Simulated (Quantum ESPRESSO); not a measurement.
## Near-edge structure at the O K edge of Ti6O (P-31m)

Aim: the near-edge shape at the O K edge of Ti6O (P-31m), and what the core hole does to it.

Method: X-ray absorption near-edge structure, plane-wave PAW LDA, one-electron final states by a Lanczos continued fraction, in Quantum ESPRESSO 7.5.

**1. Set-up**

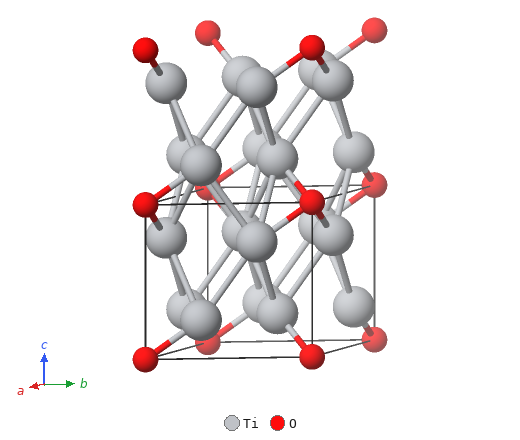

The cell as given, slightly off an axis (titanium light grey, oxygen red). 1×1×2 cells are drawn. Some periodic images of atoms are drawn too.

**2. The field without a hole**

A plain self-consistent run shows whether there is a gap, which decides the set-up of the core-hole run.

The PAW data sets are made with ld1.x, with reconstruction data.

scf.in reads:

```
&control
   calculation='scf', prefix='x', pseudo_dir='../pp', outdir='tmp', tprnfor=.true.
/
&system
   ibrav=0, nat=7, ntyp=2, nbnd=48
   ecutwfc=52, ecutrho=560
   occupations='smearing', smearing='mv', degauss=0.015
/
&electrons
   conv_thr=7.0e-08, electron_maxstep=120
   mixing_beta=0.5
/
ATOMIC_SPECIES
Ti 1.0 Ti.lda-spn-kjpaw.UPF
O3 1.0 O.lda-n-kjpaw.UPF
CELL_PARAMETERS angstrom
  5.13000000 0.00000000 0.00000000
  -2.56500000 4.44271032 0.00000000
  0.00000000 0.00000000 4.74000000
ATOMIC_POSITIONS crystal
Ti   0.33300000 0.33300000 0.75000000
Ti   0.66700000 0.00000000 0.75000000
Ti   0.00000000 0.66700000 0.75000000
Ti   0.66700000 0.66700000 0.25000000
Ti   0.00000000 0.33300000 0.25000000
Ti   0.33300000 0.00000000 0.25000000
O3   0.00000000 0.00000000 0.00000000
K_POINTS automatic
6 6 6 0 0 0
```

On the command line:

```
OMP_NUM_THREADS=1 mpirun --oversubscribe --bind-to none -np 4 pw.x -nk 4 -in scf.in > scf.out
```

Output:

```text
     [... banner and references ...]
using ibrav=0 with symmetry is DISCOURAGED, use correct ibrav instead

     G-vector sticks info
     --------------------

     Using Slab Decomposition

     bravais-lattice index     =            0
     lattice parameter (alat)  =       9.6943  a.u.
     unit-cell volume          =     729.0214 (a.u.)^3
     number of atoms/cell      =            7
     number of atomic types    =            2
     number of electrons       =        78.00
     number of Kohn-Sham states=           48
     kinetic-energy cutoff     =      52.0000  Ry
     charge density cutoff     =     560.0000  Ry
     scf convergence threshold =      7.0E-08
     mixing beta               =       0.5000
     number of iterations used =            8  plain     mixing
     Exchange-correlation= SLA  PZ   NOGX NOGC
                           (   1   1   0   0   0   0   0)

     celldm(1)=   9.694295  celldm(2)=   0.000000  celldm(3)=   0.000000
     celldm(4)=   0.000000  celldm(5)=   0.000000  celldm(6)=   0.000000

     crystal axes: (cart. coord. in units of alat)
               a(1) = (   1.000000   0.000000   0.000000 )
               a(2) = (  -0.500000   0.866025   0.000000 )
               a(3) = (   0.000000   0.000000   0.923977 )

     reciprocal axes: (cart. coord. in units 2 pi/alat)
               b(1) = (  1.000000  0.577350 -0.000000 )
               b(2) = (  0.000000  1.154701  0.000000 )
               b(3) = (  0.000000 -0.000000  1.082278 )

     PseudoPot. #1 for Ti:     Pseudo is Projector augmented-wave + core cor, Zval = 12.0

     ../pp/O.lda-n-kjpaw.UPF
     Pseudo is Projector augmented-wave + core cor, Zval =  6.0
     Shape of augmentation charge: PSQ
     Using radial grid of 1095 points,  4 beta functions with:
                l(1) =   0
                l(2) =   0
                l(3) =   1
                l(4) =   1
     Q(r) pseudized with 0 coefficients

     atomic species   valence    mass     pseudopotential
     Ti               12.00     1.00000     Ti( 1.00)
     O3                6.00     1.00000     O ( 1.00)

     12 Sym. Ops., with inversion, found

   Cartesian axes

     site n.     atom                  positions (alat units)
         1        Ti     tau(   1) = (   0.1665000   0.2883865   0.6929825  )
         2        Ti     tau(   2) = (   0.6670000   0.0000000   0.6929825  )
         3        Ti     tau(   3) = (  -0.3335000   0.5776389   0.6929825  )
         4        Ti     tau(   4) = (   0.3335000   0.5776389   0.2309942  )
         5        Ti     tau(   5) = (  -0.1665000   0.2883865   0.2309942  )
         6        Ti     tau(   6) = (   0.3330000   0.0000000   0.2309942  )
         7        O3     tau(   7) = (   0.0000000   0.0000000   0.0000000  )

     number of k points=    34  Marzari-Vanderbilt smearing, width (Ry)=  0.0150
                       cart. coord. in units 2pi/alat
        k(    1) = (   0.0000000   0.0000000   0.0000000), wk =   0.0092593
        k(    2) = (   0.0000000   0.0000000   0.1803797), wk =   0.0185185
        k(    3) = (   0.0000000   0.0000000   0.3607595), wk =   0.0185185
        k(    4) = (   0.0000000   0.0000000  -0.5411392), wk =   0.0092593
        k(    5) = (   0.0000000   0.1924501   0.0000000), wk =   0.0555556
[...]
k(   32) = (  -0.1666667  -0.4811252   0.3607595), wk =   0.1111111
        k(   33) = (  -0.3333333  -0.5773503   0.1803797), wk =   0.0185185
        k(   34) = (  -0.3333333  -0.5773503   0.3607595), wk =   0.0185185

     Dense  grid:   163201 G-vectors     FFT dimensions: (  75,  75,  72)

     Smooth grid:    36941 G-vectors     FFT dimensions: (  45,  45,  45)

     Initial potential from superposition of free atoms

     starting charge      77.9925, renormalised to      78.0000
     Starting wfcs are   64 randomized atomic wfcs
     Checking if some PAW data can be deallocated...

     per-process dynamical memory:   125.4 Mb

     Self-consistent Calculation

     iteration #  1     ecut=    52.00 Ry     beta= 0.50
     Davidson diagonalization with overlap
     ethr =  1.00E-02,  avg # of iterations =  2.4

     Threshold (ethr) on eigenvalues was too large:
     Diagonalizing with lowered threshold

     Davidson diagonalization with overlap
     ethr =  6.50E-04,  avg # of iterations =  4.1

     total energy              =   -1120.75042529 Ry
     estimated scf accuracy    <       0.52680311 Ry

     iteration #  2     ecut=    52.00 Ry     beta= 0.50
     Davidson diagonalization with overlap
     ethr =  6.75E-04,  avg # of iterations =  5.6

     total energy              =   -1120.84791507 Ry
     estimated scf accuracy    <       0.42009539 Ry

     iteration #  3     ecut=    52.00 Ry     beta= 0.50
     Davidson diagonalization with overlap
     ethr =  5.39E-04,  avg # of iterations =  5.6

     total energy              =   -1120.93914432 Ry
     estimated scf accuracy    <       0.01905869 Ry

     iteration #  4     ecut=    52.00 Ry     beta= 0.50
     Davidson diagonalization with overlap
     ethr =  2.44E-05,  avg # of iterations =  5.8

     total energy              =   -1120.94198989 Ry
     estimated scf accuracy    <       0.00144065 Ry

     iteration #  5     ecut=    52.00 Ry     beta= 0.50
     Davidson diagonalization with overlap
     ethr =  1.85E-06,  avg # of iterations =  9.7

     total energy              =   -1120.94231531 Ry
     estimated scf accuracy    <       0.00020858 Ry

     iteration #  6     ecut=    52.00 Ry     beta= 0.50
     Davidson diagonalization with overlap
     ethr =  2.67E-07,  avg # of iterations =  4.3

     total energy              =   -1120.94231432 Ry
     estimated scf accuracy    <       0.00006279 Ry

     iteration #  7     ecut=    52.00 Ry     beta= 0.50
     Davidson diagonalization with overlap
     ethr =  8.05E-08,  avg # of iterations =  6.2

     total energy              =   -1120.94233697 Ry
     estimated scf accuracy    <       0.00001811 Ry

     iteration #  8     ecut=    52.00 Ry     beta= 0.50
     Davidson diagonalization with overlap
     ethr =  2.32E-08,  avg # of iterations =  5.4

     total energy              =   -1120.94234120 Ry
     estimated scf accuracy    <       0.00000063 Ry

     iteration #  9     ecut=    52.00 Ry     beta= 0.50
     Davidson diagonalization with overlap
     ethr =  8.08E-10,  avg # of iterations =  5.1

     End of self-consistent calculation

          k = 0.0000 0.0000 0.0000 (  4617 PWs)   bands (ev):

   -43.0246 -42.8997 -42.8841 -42.8841 -42.8815 -42.8815 -20.0190 -19.7406
   -19.6472 -19.6174 -19.6174 -19.5837 -19.5837 -19.5291 -19.5015 -19.5015
   -19.4993 -19.4993 -19.4456 -19.3048 -19.3048 -19.2507 -19.2181 -19.2181
    -7.1315   6.1511   6.2189   6.2189   7.9505  11.5136  11.7199  11.8129
    11.8750  11.8750  12.1515  12.2903  12.2903  13.3866  13.4354  13.4354
    13.8506  13.8506  13.9887  14.3854  14.3854  14.6994  14.7482  14.7482

     [... bands of 33 further k-points ...]

     the Fermi energy is    13.2422 ev

!    total energy              =   -1120.94234155 Ry
     total all-electron energy =    -10373.839937 Ry
     estimated scf accuracy    <          3.9E-09 Ry
     smearing contrib. (-TS)   =       0.00146149 Ry
     internal energy E=F+TS    =   -1120.94380304 Ry

     The total energy is F=E-TS. E is the sum of the following terms:
     one-electron contribution =    -244.70598728 Ry
     hartree contribution      =     155.86015145 Ry
     xc contribution           =    -117.49008928 Ry
     ewald contribution        =    -535.16780640 Ry
     one-center paw contrib.   =    -379.44007154 Ry

     convergence has been achieved in   9 iterations

     Forces acting on atoms (cartesian axes, Ry/au):

     atom    1 type  1   force =    -0.00492159   -0.00852445   -0.01307197
     atom    2 type  1   force =     0.00984319   -0.00000000   -0.01307197
     atom    3 type  1   force =    -0.00492159    0.00852445   -0.01307197
     atom    4 type  1   force =     0.00492159    0.00852445    0.01307197
     atom    5 type  1   force =     0.00492159   -0.00852445    0.01307197
     atom    6 type  1   force =    -0.00984319   -0.00000000    0.01307197
     atom    7 type  2   force =     0.00000000    0.00000000    0.00000000

     Total force =     0.040082     Total SCF correction =     0.000223

     XML data file, charge density, pseudopotentials, collected wavefunctions

=------------------------------------------------------------------------------=
   JOB DONE.
=------------------------------------------------------------------------------=
```

It took 36 s on 4 MPI ranks of Intel Xeon Platinum 8488C (Sapphire Rapids), shared host; peak memory 0.3 GiB; 2.4 min of CPU time.

Absorbing atoms carry a label of their own (element plus a letter or digit), as the spectrum program needs them as separate species.

The mesh shows no gap, so the system is treated as a metal and the core electron is put at the Fermi level (neutral cell).

**3. Spectrum without a core hole, O atom 7**

Without a hole the spectrum is the empty density of states of the right symmetry on the absorber, weighted by matrix elements. It needs only the small cell and serves as the baseline.

The absorber has 6 Ti at 2.08 Å (octahedral, site symmetry -3m).

xspectra.in reads:

```
&input_xspectra
   calculation='xanes_dipole', edge='K'
   prefix='x', outdir='tmp', xiabs=2, xe0=13.2422
   xonly_plot=.false., x_save_file='xanes.sav'
   xniter=3000, xcheck_conv=20, xerror=0.005
   xcoordcrys=.false., xepsilon(1)=1, xepsilon(2)=0, xepsilon(3)=0
/
&plot
   xnepoint=413, xemin=-10, xemax=45, terminator=.true., cut_occ_states=.true.
   xgamma=0.4
/
&pseudos
   filecore='../O.wfc'
/
&cut_occ
   cut_desmooth=0.1, cut_stepl=0.05, cut_stepu=0.05, cut_ierror=1e-5
/
7 7 6 0 0 0
```

On the command line:

```
OMP_NUM_THREADS=1 mpirun --oversubscribe --bind-to none -np 4 xspectra.x -nk 4 -in xspectra.in > xspectra.out
```

Output:

```text
     [... banner and references ...]
Reading input_file

     calculation: xanes_dipole

     xepsilon  [cartesian coordinates]:   1.000000   0.000000   0.000000

     xonly_plot: FALSE
        => complete calculation: Lanczos + spectrum plot

     filecore (core-wavefunction file): ../O.wfc

     main plot parameters:
        cut_occ_states: TRUE
        gamma_mode:  constant
        -> using xgamma [eV]:  0.40
        xemin [eV]: -10.00
        xemax [eV]:  45.00
        xnepoint:  413
        xe0 [eV]:  13.242200 (energy zero read in input file)

[...]
Results of STEP 1 successfully written in x_save_file
     x_save_file name:
     ->  xanes.sav
     x_save_file version:  2

     ... End STEP 1 ...

     ... Begin STEP 2 ...

     The spectrum is calculated using the following parameters:
        xe0 [eV]:   13.2422
        the occupied states are elimintate from the spectrum
        xemin [eV]: -10.00
        xemax [eV]:  45.00
        xnepoint:  413
        constant broadening parameter [eV]:    0.400
        Core level energy [eV]:  -543.1
         (from electron binding energy of neutral atoms in X-ray data booklet)

     Cross-section successfully written in xanes.dat

     ... End STEP 2 ...

                                END JOB XSpectra
```

Elapsed: 3.5 min, on 4 MPI ranks; peak memory 0.22 GiB.

The O K spectrum, O atom 7, no core hole (energy from the energy zero of the input (xe0, at the border of filled and empty states); intensity scaled to a mean of 1 over the first 20 eV; the points at xe0, where the cut of filled states can leave a spike, are interpolated; polarised curves are means over the symmetry-equivalent atoms):

| E (eV) | isotropic | ε ⊥ c | ε ∥ c |
| --- | --- | --- | --- |
| -2.0 | 0.06 | 0.07 | 0.06 |
| -0.5 | 0.16 | 0.16 | 0.14 |
| 1.0 | 0.75 | 0.79 | 0.66 |
| 2.5 | 2.17 | 2.25 | 2.03 |
| 4.0 | 2.18 | 2.05 | 2.42 |
| 5.5 | 1.29 | 1.31 | 1.25 |
| 7.0 | 0.64 | 0.69 | 0.54 |
| 8.5 | 0.45 | 0.46 | 0.43 |
| 10.0 | 0.81 | 0.81 | 0.80 |
| 11.5 | 1.08 | 0.87 | 1.51 |
| 13.0 | 0.73 | 0.79 | 0.61 |
| 14.5 | 0.67 | 0.77 | 0.49 |
| 16.0 | 0.77 | 0.90 | 0.51 |
| 17.5 | 0.77 | 0.74 | 0.81 |
| 19.0 | 0.79 | 0.86 | 0.66 |
| 20.5 | 0.55 | 0.46 | 0.73 |
| 22.0 | 0.69 | 0.46 | 1.16 |
| 23.5 | 0.82 | 0.78 | 0.89 |
| 25.0 | 0.75 | 0.80 | 0.64 |
| 26.5 | 0.73 | 0.78 | 0.64 |
| 28.0 | 0.53 | 0.60 | 0.39 |
| 29.5 | 0.60 | 0.65 | 0.51 |
| 31.0 | 0.59 | 0.63 | 0.52 |

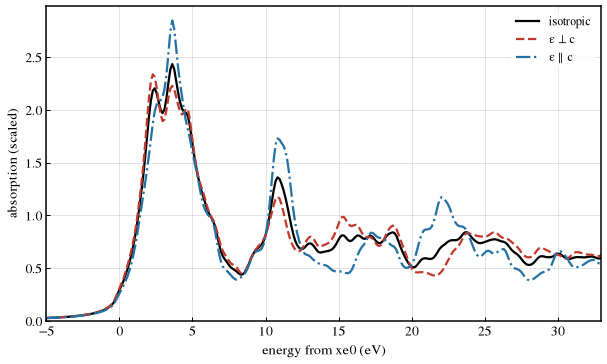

The O K edge, O atom 7, no core hole: main maxima at 2.4, 3.6 and 10.8 eV.

Main maxima below 24 eV (height): 2.4 eV (2.20), 3.6 eV (2.43), 10.8 eV (1.36), 15.2 eV (0.81), 18.7 eV (0.84) and 23.8 eV (0.84). A K edge sees empty p states; the first features are O p mixed into the empty d states of the Ti neighbours, and the broad ones above probably into the cations' higher empty bands.

**4. Another broadening**

The final state's lifetime shortens with energy, so measured features broaden above the edge; the saved Lanczos coefficients are redrawn with a width that grows.

xspectra_plot.in reads:

```
&input_xspectra
   calculation='xanes_dipole', edge='K'
   prefix='x', outdir='tmp', xiabs=2, xe0=13.2422
   xonly_plot=.true., x_save_file='xanes.sav'
   xniter=3000, xcheck_conv=20, xerror=0.005
   xcoordcrys=.false., xepsilon(1)=1, xepsilon(2)=0, xepsilon(3)=0
/
&plot
   xnepoint=413, xemin=-10, xemax=45, terminator=.true., cut_occ_states=.true.
   gamma_mode='variable', gamma_energy(1)=4, gamma_energy(2)=25, gamma_value(1)=0.3, gamma_value(2)=2.5
/
&pseudos
   filecore='../O.wfc'
/
&cut_occ
   cut_desmooth=0.1, cut_stepl=0.05, cut_stepu=0.05, cut_ierror=1e-5
/
7 7 6 0 0 0
```

On the command line:

```
OMP_NUM_THREADS=1 xspectra.x -in xspectra_plot.in > xspectra_plot.out
```

Output:

```text
     [... banner and references ...]
Reading input_file
     -------------------------------------------------------------------------

     calculation: xanes_dipole

     xonly_plot: TRUE
        => only the spectrum plot

     main plot parameters:
        cut_occ_states: TRUE
        gamma_mode:  variable
        -> first, constant up to point ( 4.00, 0.30) [eV]
        -> then, linear up to point (25.00, 2.50) [eV]
        -> finally, constant up to xemax
        xemin [eV]: -10.00
        xemax [eV]:  45.00
        xnepoint:  413
[...]
xemin [eV]: -10.00
        xemax [eV]:  45.00
        xnepoint:  413
        energy-dependent broadening parameter:
         -> first, constant up to point ( 4.00, 0.30) [eV]
         -> then, linear up to point (25.00, 2.50) [eV]
         -> finally, constant up to xemax
        Core level energy [eV]:  -543.1
         (from electron binding energy of neutral atoms in X-ray data booklet)

     Cross-section successfully written in xanes.dat

     -------------------------------------------------------------------------
                                END JOB XSpectra
     -------------------------------------------------------------------------
[key lines of the parts left out:]
Fermi level [eV]:  13.6009
```

Wall time 7.8 s (1 MPI rank); peak memory 0.05 GiB.

With a Lorentzian half width 0.3 eV up to 4 eV, rising linearly to 2.5 eV at 25 eV, the maxima are 2.4 eV (2.37), 3.6 eV (2.64) and 10.8 eV (1.00).

**5. Reference energy of the supercell**

The photon energy needs a difference of total energies, so the cell and mesh of the coming hole run are first run without a hole.

scf.in reads:

```
&control
   calculation='scf', prefix='x', pseudo_dir='../pp', outdir='tmp', tprnfor=.true.
/
&system
   ibrav=0, nat=14, ntyp=2, nbnd=96
   ecutwfc=52, ecutrho=560
   occupations='smearing', smearing='mv', degauss=0.015
/
&electrons
   conv_thr=1.4e-07, electron_maxstep=120
   mixing_beta=0.5
/
ATOMIC_SPECIES
Ti 1.0 Ti.lda-spn-kjpaw.UPF
O 1.0 O.lda-n-kjpaw.UPF
CELL_PARAMETERS angstrom
  2.56500000 -4.44271032 0.00000000
  -2.56500000 -4.44271032 0.00000000
  0.00000000 0.00000000 -9.48000000
ATOMIC_POSITIONS crystal
Ti   0.00000000 0.66700000 0.62500000
Ti   0.00000000 0.66700000 0.12500000
Ti   0.66700000 0.33300000 0.62500000
Ti   0.66700000 0.33300000 0.12500000
Ti   0.33300000 0.00000000 0.62500000
Ti   0.33300000 0.00000000 0.12500000
Ti   0.00000000 0.33300000 0.87500000
Ti   0.00000000 0.33300000 0.37500000
Ti   0.66700000 0.00000000 0.87500000
Ti   0.66700000 0.00000000 0.37500000
Ti   0.33300000 0.66700000 0.87500000
Ti   0.33300000 0.66700000 0.37500000
O    0.00000000 0.00000000 0.00000000
O    0.00000000 0.00000000 0.50000000
K_POINTS automatic
6 6 3 0 0 0
```

On the command line:

```
OMP_NUM_THREADS=1 mpirun --oversubscribe --bind-to none -np 4 pw.x -nk 4 -in scf.in > scf.out
```

Output:

```text
     [... banner and references ...]
[banner, memory and clock lines left out]
Found identity + (  0.0000  0.0000  0.5000) symmetry
     This is a supercell, fractional translations are disabled
     using ibrav=0 with symmetry is DISCOURAGED, use correct ibrav instead

     G-vector sticks info

     bravais-lattice index     =            0
     lattice parameter (alat)  =       9.6943  a.u.
     unit-cell volume          =    1458.0429 (a.u.)^3
[...]
atom    1 type  1   force =    -0.00493340   -0.00854491   -0.01312491
     atom    2 type  1   force =    -0.00493451   -0.00854682   -0.01304381
     atom    3 type  1   force =     0.00986681   -0.00000000   -0.01312491
[...]
atom   13 type  2   force =    -0.00000000   -0.00000000    0.00000000
     atom   14 type  2   force =     0.00000000   -0.00000000    0.00000000

     Total force =     0.056771     Total SCF correction =     0.001802

     XML data file, charge density, pseudopotentials, collected wavefunctions
[key lines of the parts left out:]
!    total energy              =   -2241.88468543 Ry
the Fermi energy is    13.2423 ev
convergence has been achieved in  12 iterations
```

Run time: 2.3 min. Hardware: 4 MPI ranks; peak memory 0.54 GiB.

Reference energy: -282286.565 eV with the cores included.

(Continued in part 2 of 4.)

[Banner, clock and machine lines of the logs are left out without a mark of their own.]

[Logs are printed without paths, hosts, clocks, repeated set-up lines and the standing remarks that a program may print on its own settings, such as how far it seeks lower states.]

[Hosts, paths, dates, database ids (printed as entryN), source tags and the programs' standing remarks are cut or masked in the printed files.]

[Lists of maxima count a maximum above −3 eV only where it reaches 4 % of the highest in the window and stands out from its surroundings by 2 % of it (1.5 % where it reaches 55 %); shoulders and weaker maxima are passed over, and of the rest the first, up to two pre-edge ones and the few strongest are named.]
